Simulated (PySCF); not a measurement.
**Si4H8O3: geometry relaxation**

System: Si4H8O3, SMILES [SiH3][SiH]1O[SiH2]O[SiH2]O1.
Method: PBE0-D3(BJ)/def2-SVP geometry optimisation, gas phase (PySCF 2.14.0).

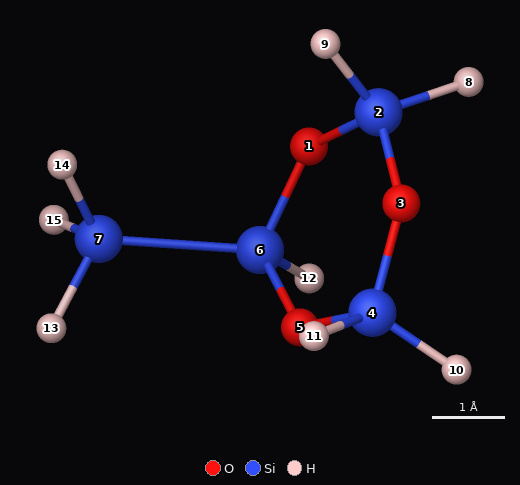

*The structure as given in the input (ball-and-stick view, seen at a tilt; atoms are numbered from 1 in the order of the input).*

Input
```
{"job": {"xc": "PBE0", "basis": "def2-SVP", "d3": "d3bj", "grid": 2, "kind": "geom", "shake": 0.01}, "charge": 0, "multiplicity": 1}
O      0.758112     0.450738    -1.124688
Si     2.112898     0.480916    -0.280930
O      1.935315    -0.495096     0.998784
Si     0.761077    -1.450144     1.463427
O     -0.510509    -1.268827     0.424437
Si    -0.669374    -0.329445    -0.906085
Si    -2.308035     1.195342    -0.509866
H      3.170620    -0.078246    -1.129063
H      2.274162     1.840185     0.258196
H      1.187546    -2.827704     1.358064
H      0.262195    -0.961012     2.764266
H     -0.678264    -1.306877    -1.991367
H     -3.384922     0.726019     0.402081
H     -1.898332     2.493943     0.049090
H     -3.023413     1.504838    -1.761676
```

The first line tells a small driver script what to run in PySCF; the rest is the geometry in Å.

Run on 1 CPU thread, shared host.

Run as:
```bash
OMP_NUM_THREADS=1 python <driver script> task.json out
```

What the program printed
```
step   0  E = -1387.42125797  max force = 0.041595
step   1  E = -1387.44245593  max force = 0.010796
step   2  E = -1387.44316336  max force = 0.003662
step   3  E = -1387.44332639  max force = 0.001007
step   4  E = -1387.44338404  max force = 0.001317
step   5  E = -1387.44360851  max force = 0.003900
step   6  E = -1387.44382210  max force = 0.006099
step   7  E = -1387.44405856  max force = 0.005999
step   8  E = -1387.44422910  max force = 0.003008
step   9  E = -1387.44428160  max force = 0.000613
step  10  E = -1387.44429062  max force = 0.000337
optimisation converged
```

Trajectory as extended XYZ (Å, eV, eV/Å), 11 frames, from step=0 to step=10
```
15
Properties=species:S:1:pos:R:3:forces:R:3 step=0 energy=-37753.65542
O     0.7581    0.4507   -1.1247   -1.1374   0.6371  -1.2327
Si    2.1129    0.4809   -0.2809    1.6692   0.9641   0.0289
O     1.9353   -0.4951    0.9988    1.9011   0.6077   0.3764
Si    0.7611   -1.4501    1.4634   -2.1389  -0.9477   1.0673
O    -0.5105   -1.2688    0.4244   -0.2782  -0.3069   0.5775
Si   -0.6694   -0.3295   -0.9061    0.1810  -0.7094  -0.3101
Si   -2.3080    1.1953   -0.5099   -1.1956   0.4138  -0.0409
H     3.1706   -0.0783   -1.1291    0.4949   0.1412  -0.1626
H     2.2742    1.8402    0.2582    0.3941   0.3232  -0.0641
H     1.1876   -2.8277    1.3581    0.2452  -0.8134   0.2688
H     0.2622   -0.9610    2.7643    0.0871  -0.2633   0.3860
H    -0.6783   -1.3069   -1.9914   -0.6296  -0.1157  -0.7292
H    -3.3849    0.7260    0.4021    0.0219  -0.3334   0.1641
H    -1.8983    2.4939    0.0491    0.5073   0.2891   0.1573
H    -3.0234    1.5048   -1.7617   -0.1220   0.1136  -0.4867
15
Properties=species:S:1:pos:R:3:forces:R:3 step=1 energy=-37754.23225
O     0.7538    0.4739   -1.1309   -0.1826   0.0720  -0.1507
Si    2.1730    0.5199   -0.2762   -0.1392  -0.1496   0.1800
O     1.9701   -0.4974    1.0267    0.3494   0.1453  -0.0553
Si    0.7462   -1.4870    1.5273   -0.4332   0.1189  -0.1574
O    -0.5185   -1.2760    0.4568    0.0401   0.0517   0.0364
Si   -0.6948   -0.3374   -0.9176    0.5551  -0.3003   0.2071
Si   -2.3918    1.2109   -0.5694   -0.3781   0.1455  -0.0584
H     3.2768    0.0175   -1.1312    0.0580   0.0470  -0.0010
H     2.4115    1.8947    0.2300    0.0588   0.0290  -0.0474
H     1.1854   -2.8989    1.4803    0.0431  -0.1145   0.0566
H     0.3029   -1.0656    2.8813    0.0224  -0.0693   0.0290
H    -0.8602   -1.2597   -2.0735   -0.1518   0.0410  -0.0665
H    -3.4253    0.6657    0.3624    0.0345  -0.0438   0.0471
H    -1.8481    2.4796   -0.0015    0.0827   0.0014   0.0511
H    -3.0920    1.5348   -1.8495    0.0408   0.0256  -0.0706
15
Properties=species:S:1:pos:R:3:forces:R:3 step=2 energy=-37754.25150
O     0.7535    0.4720   -1.1365   -0.0933   0.0006  -0.0802
Si    2.1709    0.5175   -0.2745   -0.0232  -0.0554   0.0950
O     1.9762   -0.4952    1.0321    0.1603   0.0755  -0.0430
Si    0.7416   -1.4821    1.5289   -0.1883  -0.0297  -0.0385
O    -0.5195   -1.2774    0.4587    0.0523   0.0267   0.0075
Si   -0.6888   -0.3449   -0.9172    0.1850  -0.0650   0.0640
Si   -2.4004    1.2124   -0.5747   -0.1554   0.0448  -0.0410
H     3.2838    0.0240   -1.1256    0.0147   0.0164   0.0036
H     2.4176    1.8978    0.2156    0.0133   0.0064  -0.0218
H     1.1857   -2.8994    1.4952    0.0075  -0.0026   0.0203
H     0.3018   -1.0728    2.8878    0.0054  -0.0201   0.0046
H    -0.8889   -1.2507   -2.0837   -0.0560   0.0122   0.0014
H    -3.4288    0.6552    0.3575    0.0160  -0.0083   0.0029
H    -1.8340    2.4646    0.0148    0.0207  -0.0146   0.0245
H    -3.0816    1.5540   -1.8636    0.0411   0.0132   0.0008
15
Properties=species:S:1:pos:R:3:forces:R:3 step=3 energy=-37754.25594
O     0.7547    0.4682   -1.1414   -0.0181  -0.0266  -0.0296
Si    2.1713    0.5125   -0.2738    0.0207   0.0026   0.0261
O     1.9819   -0.4956    1.0358    0.0270   0.0176  -0.0215
Si    0.7385   -1.4797    1.5308   -0.0361  -0.0383   0.0209
O    -0.5183   -1.2763    0.4596    0.0423   0.0034   0.0022
Si   -0.6855   -0.3468   -0.9164   -0.0250   0.0518  -0.0104
Si   -2.4067    1.2146   -0.5788    0.0101  -0.0187  -0.0002
H     3.2890    0.0226   -1.1215   -0.0036  -0.0037  -0.0005
H     2.4216    1.8973    0.2024   -0.0074   0.0002   0.0020
H     1.1844   -2.8975    1.5070   -0.0005   0.0103  -0.0033
H     0.2989   -1.0745    2.8906   -0.0020   0.0077  -0.0017
H    -0.9081   -1.2447   -2.0851   -0.0064  -0.0155   0.0142
H    -3.4400    0.6469    0.3411   -0.0092   0.0000  -0.0138
H    -1.8302    2.4495    0.0381   -0.0080  -0.0044   0.0156
H    -3.0624    1.5785   -1.8734    0.0161   0.0137   0.0001
15
Properties=species:S:1:pos:R:3:forces:R:3 step=4 energy=-37754.25750
O     0.7560    0.4636   -1.1448    0.0114  -0.0244  -0.0134
Si    2.1723    0.5083   -0.2746    0.0204   0.0193  -0.0021
O     1.9842   -0.4967    1.0370   -0.0191  -0.0084  -0.0060
Si    0.7368   -1.4784    1.5329    0.0166  -0.0164   0.0262
O    -0.5172   -1.2750    0.4599    0.0265  -0.0048   0.0020
Si   -0.6853   -0.3468   -0.9164   -0.0677   0.0593  -0.0233
Si   -2.4073    1.2165   -0.5800    0.0497  -0.0254   0.0124
H     3.2908    0.0172   -1.1208   -0.0070  -0.0060  -0.0011
H     2.4222    1.8952    0.1957   -0.0092  -0.0026   0.0080
H     1.1826   -2.8962    1.5139   -0.0036   0.0083  -0.0070
H     0.2966   -1.0700    2.8917   -0.0023   0.0107  -0.0036
H    -0.9160   -1.2447   -2.0836    0.0036  -0.0183   0.0158
H    -3.4528    0.6414    0.3211   -0.0143  -0.0007  -0.0196
H    -1.8320    2.4397    0.0616   -0.0131  -0.0036   0.0124
H    -3.0419    1.6009   -1.8787    0.0081   0.0130  -0.0008
15
Properties=species:S:1:pos:R:3:forces:R:3 step=5 energy=-37754.26361
O     0.7622    0.4361   -1.1626    0.1123  -0.0003   0.0389
Si    2.1761    0.4867   -0.2813   -0.0053   0.0658  -0.1020
O     1.9904   -0.5018    1.0405   -0.1710  -0.1010   0.0558
Si    0.7272   -1.4699    1.5452    0.2005   0.0821   0.0242
O    -0.5141   -1.2701    0.4625   -0.0504  -0.0299  -0.0077
Si   -0.6868   -0.3489   -0.9175   -0.1619   0.0418  -0.0408
Si   -2.4014    1.2269   -0.5839    0.1449  -0.0280   0.0497
H     3.2966   -0.0123   -1.1203   -0.0109  -0.0078  -0.0014
H     2.4211    1.8827    0.1651   -0.0067  -0.0101   0.0237
H     1.1698   -2.8880    1.5505   -0.0140  -0.0044  -0.0120
H     0.2845   -1.0380    2.8958   -0.0032   0.0116  -0.0053
H    -0.9502   -1.2512   -2.0748    0.0285  -0.0214   0.0169
H    -3.5193    0.6162    0.1985   -0.0253  -0.0062  -0.0367
H    -1.8474    2.3813    0.1915   -0.0205  -0.0026   0.0015
H    -2.9197    1.7252   -1.8942   -0.0170   0.0104  -0.0047
15
Properties=species:S:1:pos:R:3:forces:R:3 step=6 energy=-37754.26942
O     0.7676    0.4008   -1.1833    0.1719   0.0291   0.0700
Si    2.1777    0.4635   -0.2918   -0.0337   0.0831  -0.1643
O     1.9911   -0.5064    1.0420   -0.2576  -0.1566   0.0990
Si    0.7149   -1.4576    1.5598    0.3136   0.1514   0.0106
O    -0.5152   -1.2680    0.4663   -0.1139  -0.0421  -0.0227
Si   -0.6910   -0.3558   -0.9197   -0.1799  -0.0010  -0.0314
Si   -2.3852    1.2392   -0.5868    0.1625  -0.0170   0.0686
H     3.3006   -0.0449   -1.1218   -0.0079  -0.0049   0.0011
H     2.4152    1.8675    0.1333    0.0001  -0.0125   0.0286
H     1.1512   -2.8767    1.5943   -0.0194  -0.0146  -0.0100
H     0.2699   -0.9942    2.8992   -0.0039   0.0058  -0.0040
H    -0.9843   -1.2649   -2.0645    0.0391  -0.0189   0.0133
H    -3.5873    0.6005    0.0305   -0.0242  -0.0083  -0.0436
H    -1.8768    2.2963    0.3435   -0.0156  -0.0020  -0.0070
H    -2.7593    1.8757   -1.8860   -0.0312   0.0087  -0.0080
15
Properties=species:S:1:pos:R:3:forces:R:3 step=7 energy=-37754.27586
O     0.7712    0.3609   -1.2041    0.1642   0.0500   0.0719
Si    2.1758    0.4419   -0.3051   -0.0570   0.0621  -0.1606
O     1.9834   -0.5099    1.0409   -0.2450  -0.1545   0.1047
Si    0.7005   -1.4426    1.5751    0.3085   0.1666  -0.0155
O    -0.5230   -1.2713    0.4710   -0.1351  -0.0357  -0.0328
Si   -0.6979   -0.3689   -0.9226   -0.1058  -0.0544  -0.0012
Si   -2.3584    1.2523   -0.5887    0.0947   0.0089   0.0537
H     3.3026   -0.0754   -1.1237    0.0004   0.0010   0.0052
H     2.4040    1.8517    0.1055    0.0085  -0.0090   0.0200
H     1.1277   -2.8629    1.6416   -0.0171  -0.0183  -0.0019
H     0.2531   -0.9435    2.9008   -0.0046  -0.0037  -0.0002
H    -1.0129   -1.2866   -2.0542    0.0322  -0.0096   0.0052
H    -3.6420    0.6069   -0.1760   -0.0148  -0.0061  -0.0321
H    -1.9235    2.1859    0.4975    0.0000  -0.0028  -0.0085
H    -2.5714    2.0362   -1.8433   -0.0291   0.0055  -0.0080
15
Properties=species:S:1:pos:R:3:forces:R:3 step=8 energy=-37754.28050
O     0.7707    0.3442   -1.2109    0.0734   0.0391   0.0354
Si    2.1712    0.4375   -0.3126   -0.0460   0.0202  -0.0762
O     1.9706   -0.5088    1.0378   -0.1153  -0.0809   0.0559
Si    0.6933   -1.4343    1.5809    0.1547   0.0946  -0.0230
O    -0.5336   -1.2793    0.4737   -0.0836  -0.0093  -0.0255
Si   -0.7026   -0.3811   -0.9242    0.0021  -0.0654   0.0213
Si   -2.3392    1.2570   -0.5885   -0.0009   0.0245   0.0056
H     3.3021   -0.0819   -1.1235    0.0065   0.0040   0.0064
H     2.3953    1.8471    0.1008    0.0108  -0.0019   0.0027
H     1.1151   -2.8558    1.6619   -0.0070  -0.0107   0.0049
H     0.2440   -0.9196    2.9001   -0.0044  -0.0083   0.0027
H    -1.0141   -1.3044   -2.0516    0.0101   0.0010  -0.0015
H    -3.6550    0.6201   -0.2735   -0.0039  -0.0020  -0.0074
H    -1.9410    2.1325    0.5576    0.0115  -0.0059   0.0000
H    -2.4878    2.1019   -1.8133   -0.0080   0.0009  -0.0013
15
Properties=species:S:1:pos:R:3:forces:R:3 step=9 energy=-37754.28193
O     0.7693    0.3451   -1.2094   -0.0008   0.0174   0.0039
Si    2.1676    0.4424   -0.3134   -0.0131  -0.0036  -0.0066
O     1.9613   -0.5053    1.0371   -0.0088  -0.0101   0.0076
Si    0.6914   -1.4319    1.5806    0.0192   0.0139  -0.0058
O    -0.5405   -1.2855    0.4737   -0.0220   0.0078  -0.0114
Si   -0.7030   -0.3882   -0.9254    0.0312  -0.0315   0.0157
Si   -2.3336    1.2554   -0.5896   -0.0303   0.0101  -0.0177
H     3.3022   -0.0760   -1.1196    0.0051   0.0019   0.0041
H     2.3926    1.8503    0.1054    0.0054   0.0012  -0.0046
H     1.1130   -2.8537    1.6640    0.0002  -0.0015   0.0038
H     0.2389   -0.9182    2.8992   -0.0031  -0.0050   0.0018
H    -1.0033   -1.3122   -2.0549   -0.0006   0.0021  -0.0022
H    -3.6520    0.6228   -0.2756    0.0019   0.0019   0.0049
H    -1.9281    2.1279    0.5559    0.0098  -0.0053   0.0042
H    -2.4867    2.1019   -1.8131    0.0057   0.0007   0.0022
15
Properties=species:S:1:pos:R:3:forces:R:3 step=10 energy=-37754.28217
O     0.7694    0.3454   -1.2090   -0.0111   0.0095  -0.0003
Si    2.1663    0.4440   -0.3121    0.0009  -0.0064   0.0056
O     1.9576   -0.5032    1.0388    0.0080   0.0071  -0.0026
Si    0.6890   -1.4306    1.5811   -0.0088  -0.0064   0.0012
O    -0.5428   -1.2874    0.4726   -0.0018   0.0066  -0.0034
Si   -0.7022   -0.3911   -0.9270    0.0155  -0.0114   0.0041
Si   -2.3323    1.2543   -0.5920   -0.0173   0.0006  -0.0127
H     3.3031   -0.0748   -1.1150    0.0019  -0.0002   0.0023
H     2.3920    1.8520    0.1055    0.0015   0.0007  -0.0027
H     1.1119   -2.8521    1.6668    0.0010   0.0008   0.0011
H     0.2331   -0.9179    2.8990   -0.0016  -0.0016   0.0003
H    -0.9993   -1.3144   -2.0577    0.0011  -0.0008  -0.0007
H    -3.6520    0.6247   -0.2779    0.0012   0.0028   0.0040
H    -1.9219    2.1220    0.5555    0.0051  -0.0027   0.0022
H    -2.4829    2.1040   -1.8136    0.0046   0.0015   0.0016
```

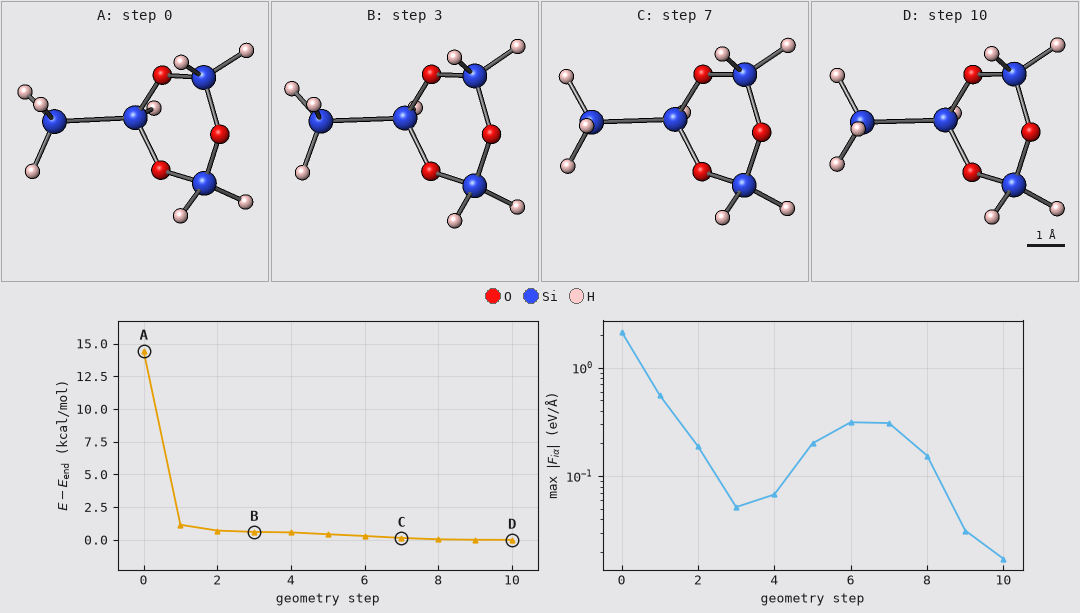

*Frames of the relaxation (ball-and-stick view, seen at an oblique angle) above the curves, on which the letters mark them (steps are counted from 0).*

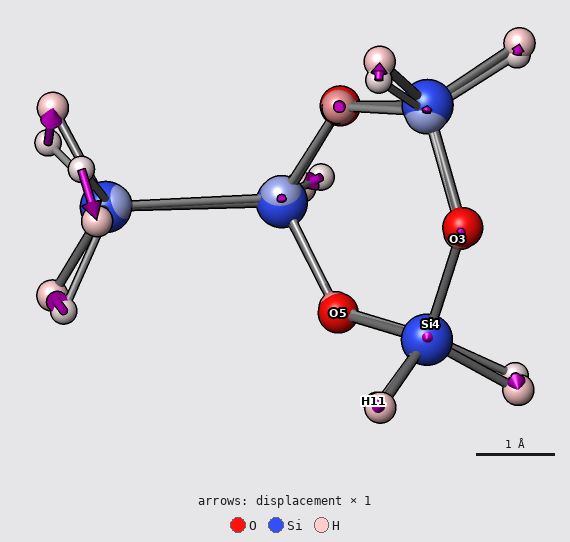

*Start (faint) and end (solid) with the displacements as pink arrows, at true length (ball-and-stick view, seen at an oblique angle). The two geometries are laid on each other by the best rigid fit.*

Over 10 geometry steps the energy falls by 14.5 kcal/mol. Largest force component: 2.1 eV/Å at the start, 0.017 eV/Å at the end. H14 moves most after the best rigid fit: 0.70 Å. By element the largest moves are H 0.70 Å, O 0.14 Å, Si 0.11 Å. Distances before and after: O3–Si4 1.583 → 1.662 Å, Si6–Si7 2.273 → 2.340 Å, O1–Si2 1.596 → 1.663 Å, Si2–O3 1.619 → 1.663 Å. Among the angles that change: Si7–Si6–H12 125.0° → 113.9°, Si6–Si7–H14 117.2° → 109.1°, H8–Si2–H9 119.0° → 111.5°. (Atoms are counted from 1 in the order of the input.)

Results in brief

- outcome: converged
- total energy: −1387.444291 hartree
- dipole moment: 0.05 D
- point group: Cs
- wall time: 1.9 min
- peak memory: 0.88 GiB

Hardware used: one thread of Intel Xeon 6975P-C. The machine was shared with other jobs.
